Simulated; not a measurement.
# Calculations on BHBrF₃

Part 1: Relaxation

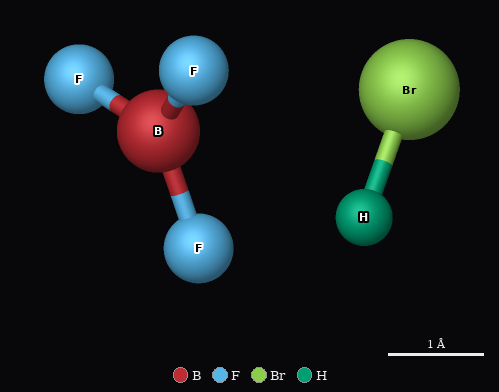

Starting structure of BHBrF3. A ball-and-stick model, seen at a tilt.

The run was meant to prepare an end point of a later path (reaction) calculation, from a guessed geometry; whether the relaxed structure still is that end point isn't judged here.

Method: RKS PBE0/def2-SVP.

Input
```yaml
crystal:
  periodic: [false, false, false]
  atoms:
    - { symbol: B, position_ang: [0.000446, 0.266916, -0.039733] }
    - { symbol: F, position_ang: [0.0046, 0.404017, 1.274576] }
    - { symbol: F, position_ang: [1.132439, 0.300282, -0.694233] }
    - { symbol: F, position_ang: [-1.137713, 0.163817, -0.675132] }
    - { symbol: Br, position_ang: [0.06607, -2.800448, 1.004086] }
    - { symbol: H, position_ang: [0.078857, -1.617784, 1.922737] }
basis:
  gaussian: { orbitals: def2-SVP }
hamiltonian:
  xc: pbe0
relax:
  f_tol: 0.03
  max_steps: 50
output:
  orbitals: {}
```

Run as
```bash
dft run input.yaml --threads 2 --pin off --max-ram 3072MiB --backend cpu --events-out ev --progress --plain --runs-dir out
```

Predict the outcome.

The energy falls by 2.18 kcal/mol in 11 accepted moves (14 points after the start). Largest force component: 1.4 eV/Å at the start, 0.023 eV/Å at the end. The line search rejected the trial steps at points 2, 6, 10 of the run, counted from 0. The largest move after the best rigid fit is that of H6, 0.50 Å. Largest moves by element: H 0.50 Å, F 0.24 Å, Br 0.10 Å, B 0.10 Å. Some distances before and after: Br5–H6 1.498 → 1.424 Å, B1–F2 1.321 → 1.315 Å. Cost: 34 s on 2 threads of Arm Neoverse V1 (shared host), peak memory 0.2 GiB.

The structure at the end:

```xyz
6

B    -0.0064    0.3444   -0.0949
F    -0.0060    0.6255    1.1898
F     1.1279    0.2831   -0.7477
F    -1.1438    0.2008   -0.7307
Br    0.0939   -2.7110    0.9635
H     0.0791   -2.0261    2.2123
```

After the run, drawn alike:

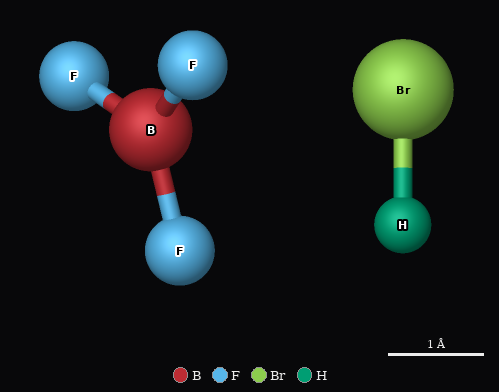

Part 2: Relaxation

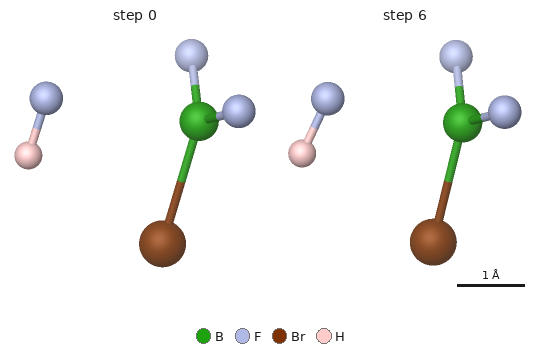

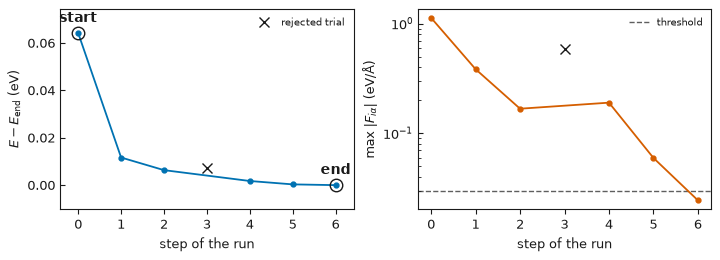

First and last geometry of a relaxation of BHBrF₃, with the history of the run. A ball-and-stick model, seen at a tilt.

The run was meant to prepare an end point of a later path (reaction) calculation, from a guessed geometry; whether the relaxed structure still is that end point isn't judged here.

Level of theory: RKS PBE0/def2-SVP.

The input:
```yaml
crystal:
  periodic: [false, false, false]
  atoms:
    - { symbol: B, position_ang: [0.014078, -0.506504, -0.401132] }
    - { symbol: F, position_ang: [0.007716, 0.186085, 2.016557] }
    - { symbol: F, position_ang: [1.138254, 0.10217, -0.650695] }
    - { symbol: F, position_ang: [-1.137456, 0.045826, -0.656527] }
    - { symbol: Br, position_ang: [0.060998, -2.421758, 0.174529] }
    - { symbol: H, position_ang: [0.06111, -0.68902, 2.309569] }
basis:
  gaussian: { orbitals: def2-SVP }
hamiltonian:
  xc: pbe0
relax:
  f_tol: 0.03
  max_steps: 50
```

Run as
```bash
dft run input.yaml --threads 2 --pin off --max-ram 3072MiB --backend cpu --events-out ev --progress --plain --runs-dir out
```

Q: Did the run converge, and what did it change?

A: It converged. After 5 accepted moves (6 points after the start) the energy has fallen by 0.064 eV. Largest force component: 1.1 eV/Å at the start, 0.024 eV/Å at the end. The line search rejected the trial step at point 3 of the run, counted from 0. F2 moves most after the best rigid fit: 0.18 Å. By element the largest moves are F 0.18 Å, B 0.10 Å, H 0.07 Å, Br 0.03 Å. Among the contacts that change: B1–Br5 2.000 → 1.935 Å, B1–F3 1.303 → 1.310 Å, F2–H6 0.924 → 0.928 Å. Cost: 18 s on 2 threads of Arm Neoverse V1 (shared host), peak memory 0.2 GiB.

Limits of the set-up: the start holds two separate molecules, 2.5 Å apart at their closest, whose relative position is a soft coordinate and is computed without a dispersion correction.

Part 3: Path

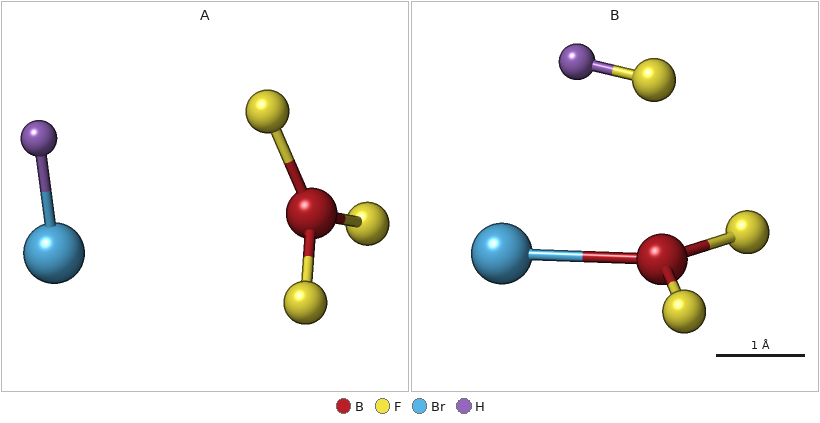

The two relaxed end points of a path for BHBrF₃, made up at the start of BF3 and HBr. A ball-and-stick model, seen at a tilt.

Level of theory: RKS PBE0/def2-SVP.

Set-up: 7 movable images; climbing image; force threshold 0.05 eV/Å; iteration limit 60.

Start:
```xyz
6

B    -0.0056    0.3462   -0.0921
F    -0.0057    0.6233    1.1935
F     1.1291    0.2862   -0.7445
F    -1.1427    0.2053   -0.7290
Br    0.0924   -2.7126    0.9568
H     0.0772   -2.0316    2.2077
```

End:
```xyz
6

B     0.0176   -0.4807   -0.2955
F     0.0112    0.0959    1.8690
F     1.1344    0.1541   -0.5534
F    -1.1393    0.0822   -0.5418
Br    0.0795   -2.3775    0.0797
H     0.0414   -0.7571    2.2343
```

Question: What barrier does the band find between them, and by what path?

Answer: Forward barrier 26.1 kcal/mol, backward barrier 8.0 kcal/mol, with image 6 at the top; the reaction energy is +18.1 kcal/mol. Breaking: B1–F2 (1.32 → 1.53 at the top → 2.24 Å), Br5–H6 (1.42 → 1.71 at the top → 2.70 Å). Forming: B1–Br5 (3.24 → 2.19 at the top → 1.93 Å), F2–H6 (2.84 → 1.15 at the top → 0.93 Å). The band converged in 20 iterations. The largest component of the band force went from 6 to 0.045 eV/Å. The climbing image converged on the top of the path. Its vibrational analysis gives one imaginary mode (831i cm⁻¹), as a transition state must have.

Energies of the converged images:

| image | path (Å) | E (kcal/mol) |
| --- | --- | --- |
| 0 | 0.00 | 0.0 |
| 1 | 0.29 | 0.1 |
| 2 | 0.58 | 0.7 |
| 3 | 0.87 | 2.5 |
| 4 | 1.16 | 7.7 |
| 5 | 1.45 | 18.4 |
| 6 | 1.74 | 26.1 |
| 7 | 2.23 | 19.7 |
| 8 | 2.72 | 18.1 |

The geometry at the top of the path:

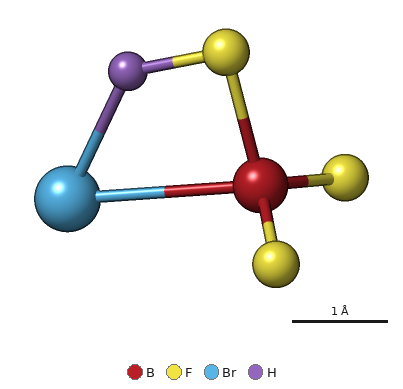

Limits of the set-up: the start holds two separate molecules, 2.8 Å apart at their closest, whose relative position is a soft coordinate and is computed without a dispersion correction.
